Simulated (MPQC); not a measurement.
# CF3 (trifluoromethyl radical) at 4 levels

Aim: a comparison of 4 runs (UHF/STO-3G, UHF/def2-SVP, UPBE/pcseg-1, UPBE0/def2-SVP) of CF3 (trifluoromethyl radical). 

The calculation is run with MPQC 2.3.1.

## Step 1: The system as given

CF3 has 4 atoms, charge 0, and is taken as a doublet. As SMILES, `F[C](F)F`. The coordinates come from a PBE0-D4/def2-TZVP relaxation.

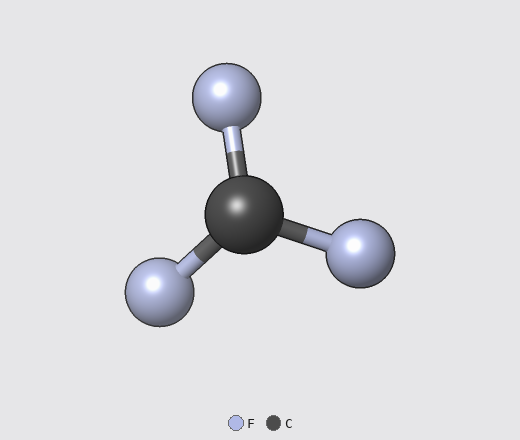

Viewed from a chosen angle; fluorine light blue, carbon dark grey.

## Step 2: Energy and forces at UHF/STO-3G (run 1)

File job.in:

```
% emacs should use -*- KeyVal -*- mode
molecule<Molecule>: (
    symmetry = c1
    unit = angstrom
    { atoms geometry } = {
        F  [ -1.227500       0.024900       0.265400 ]
        C  [ -0.039500      -0.059500      -0.286700 ]
        F  [ 0.658900      -1.044900       0.227300 ]
        F  [ 0.608100       1.079500      -0.205900 ]
    }
)
basis<GaussianBasisSet>: (
    name = "STO-3G"
    molecule = $:molecule
    basisdir = "."
    puream = yes
)
mpqc: (
    checkpoint = no
    savestate = no
    restart = no
    do_energy = yes
    do_gradient = yes
    optimize = no
    mole<UHF>: (
        molecule = $:molecule
        basis = $:basis
        total_charge = 0
        multiplicity = 2
        memory = 1000000000
        print_evals = yes
        print_npa = yes
        maxiter = 120
        value_accuracy = 1e-08
        guess_wavefunction<UHF>: (
            molecule = $:molecule
            total_charge = 0
            multiplicity = 2
            memory = 1000000000
            value_accuracy = 1e-3
            basis<GaussianBasisSet>: (
                name = "3-21G"
                molecule = $:molecule
            )
        )
    )
)
```

The basis set STO-3G is read from a file made from the Basis Set Exchange's data (not shown).

Command:

```console
$ mpqc job.in > job.out
```

Output:

```text
MPQC: Massively Parallel Quantum Chemistry
[...]
      USCF::init: total charge = 0
[...]
      iter     1 energy = -330.1259021137 delta = 2.13093e-01
[...]
  <S^2>      = 0.754411
  total scf energy = -331.4744299670
[...]
Value of the MolecularEnergy: -331.4744299670
  Gradient of the MolecularEnergy:
      1    0.0532643995
      2   -0.0026856177
      3   -0.0195411262
      4    0.0050351303
      5    0.0073583817
      6    0.0361092084
      7   -0.0302893077
      8    0.0447740941
      9   -0.0179138418
     10   -0.0280102221
     11   -0.0494468581
     12    0.0013457596
[...]
      symmetry = c1
[...]
      nbasis = 20
[...]
    nalpha = 17
    nbeta = 16
[...]
```

Wall time 0.34 s (1 thread of Intel Xeon 6975P-C (Granite Rapids), shared host).

## Step 3: Energy and forces at UHF/def2-SVP (run 2)

File run.in:

```
% CF3
molecule<Molecule>: (
   symmetry = c1
   unit = angstrom
   { atoms geometry } = {
      F  [ -1.227500     0.024900     0.265400 ]
      C  [ -0.039500    -0.059500    -0.286700 ]
      F  [ 0.658900    -1.044900     0.227300 ]
      F  [ 0.608100     1.079500    -0.205900 ]
   }
)
basis<GaussianBasisSet>: (
   name = "def2-SVP"
   molecule = $:molecule
   basisdir = "."
   puream = yes
)
mpqc: (
   checkpoint = no
   savestate = no
   restart = no
   do_energy = yes
   do_gradient = yes
   optimize = no
   mole<UHF>: (
      molecule = $:molecule
      basis = $:basis
      total_charge = 0
      multiplicity = 2
      memory = 1000000000
      print_evals = yes
      print_npa = yes
      maxiter = 120
      value_accuracy = 1e-08
      guess_wavefunction<ExtendedHuckelWfn>: (
         molecule = $:molecule
         total_charge = 0
         multiplicity = 2
         basis<GaussianBasisSet>: (
            name = "STO-3G"
            molecule = $:molecule
         )
      )
   )
)
```

The basis set def2-SVP is read from a file made from the Basis Set Exchange's data (not shown).

Command:

```console
$ mpqc -o run.out run.in
```

Output:

```text
MPQC: Massively Parallel Quantum Chemistry
[...]
  USCF::init: total charge = 0
[...]
  iter     1 energy = -331.3801905882 delta = 1.47940e-01
[...]
  <S^2>      = 0.753962
  total scf energy = -335.8614107102
[...]
Value of the MolecularEnergy: -335.8614107102
  Gradient of the MolecularEnergy:
      1   -0.0220637036
      2    0.0013825359
      3    0.0091727659
      4   -0.0024710013
      5   -0.0038532092
      6   -0.0181085146
      7    0.0127354964
      8   -0.0183069207
      9    0.0084351484
     10    0.0117992085
     11    0.0207775939
     12    0.0005006003
[...]
      symmetry = c1
[...]
      nbasis = 56
[...]
    nalpha = 17
    nbeta = 16
[...]
```

Wall time 4.2 s (1 thread of Intel Xeon 6975P-C (Granite Rapids), shared host); peak memory 0.22 GiB.

Run 3 isn't shown in full; the table further down has it.

## Step 4: Energy and gradient at UPBE0/def2-SVP (run 4)

File mol.in:

```
% emacs should use -*- KeyVal -*- mode
molecule<Molecule>: (
   symmetry = c1
   unit = angstrom
   { atoms geometry } = {
      F  [ -1.227500       0.024900       0.265400 ]
      C  [ -0.039500      -0.059500      -0.286700 ]
      F  [ 0.658900      -1.044900       0.227300 ]
      F  [ 0.608100       1.079500      -0.205900 ]
   }
)
basis<GaussianBasisSet>: (
   name = "def2-SVP"
   molecule = $:molecule
   basisdir = "."
   puream = yes
)
mpqc: (
   checkpoint = no
   savestate = no
   restart = no
   do_energy = yes
   do_gradient = yes
   optimize = no
   mole<UKS>: (
      molecule = $:molecule
      basis = $:basis
      total_charge = 0
      multiplicity = 2
      memory = 1000000000
      print_evals = yes
      print_npa = yes
      maxiter = 120
      value_accuracy = 1e-08
      functional<SumDenFunctional>: (
         a0 = 0.25
         coefs = [ 0.75 1 ]
         funcs: [ <PBEXFunctional>: () <PBECFunctional>: () ]
      )
      integrator<RadialAngularIntegrator>: ( grid = xfine )
      guess_wavefunction<UHF>: (
         molecule = $:molecule
         total_charge = 0
         multiplicity = 2
         memory = 1000000000
         value_accuracy = 1e-3
         basis<GaussianBasisSet>: (
            name = "STO-3G"
            molecule = $:molecule
         )
      )
   )
)
```

The basis set def2-SVP is read from a file made from the Basis Set Exchange's data (not shown).

Command:

```console
$ mpqc mol.in > mol.out
```

Output:

```text
MPQC: Massively Parallel Quantum Chemistry
[...]
      USCF::init: total charge = 0
[...]
      iter     1 energy = -330.1750805034 delta = 5.19729e-01
[...]
  Integrated electron density error = -0.003691056393
  iter     1 energy = -336.4503045753 delta = 1.54312e-01
  Integrated electron density error = -0.003929348997
  iter     2 energy = -336.8312783492 delta = 3.34683e-02
[...]
  Integrated electron density error = -0.000001066489
  iter    21 energy = -336.9820534488 delta = 8.39596e-08
  Integrated electron density error = -0.000001066489
  iter    22 energy = -336.9820534488 delta = 3.83956e-08
  Integrated electron density error = -0.000001066489
  iter    23 energy = -336.9820534488 delta = 1.30745e-08
[...]
  <S^2>      = 0.751602
  total scf energy = -336.9820534488
[...]
  Integrated electron density error = -0.000001066893
  Total Gradient:
[...]
Value of the MolecularEnergy: -336.9820534488
  Gradient of the MolecularEnergy:
      1   -0.0021423774
      2    0.0002040777
      3    0.0010994616
      4   -0.0002990082
      5   -0.0005730872
      6   -0.0023710483
      7    0.0012581677
      8   -0.0016847633
      9    0.0010016763
     10    0.0011832179
     11    0.0020537728
     12    0.0002699103
[...]
        symmetry = c1
[...]
        nbasis = 56
[...]
      nalpha = 17
      nbeta = 16
[...]
```

It took 44 s on 1 thread of Intel Xeon 6975P-C (Granite Rapids), shared host; peak memory 0.21 GiB.

## Step 5: Overview of the runs

```csv
run,level,starting guess,integration grid,energy (Eh),⟨S²⟩,largest force (eV/Å),wall time
1,UHF/STO-3G,3-21G,–,-331.474430,0.754,2.928,0.34 s
2,UHF/def2-SVP,huckel STO-3G,–,-335.861411,0.754,1.231,4.2 s
3,UPBE/pcseg-1,STO-3G,xfine,-337.180931,0.751,1.242,37 s
4,UPBE0/def2-SVP,STO-3G,xfine,-336.982053,0.752,0.126,44 s
```

## Step 6: Summary of results

| quantity | value |
| --- | --- |
| run 4: total energy | -336.98205 Eh |
| run 4: ⟨S²⟩ | 0.752 |
| run 4: largest force on an atom | 0.126 eV/Å |

What this shows: Totals of different functionals can't be ranked against each other. In run 1 the basis is minimal, so the values are rough. All runs together took 86 s, the longest 44 s.
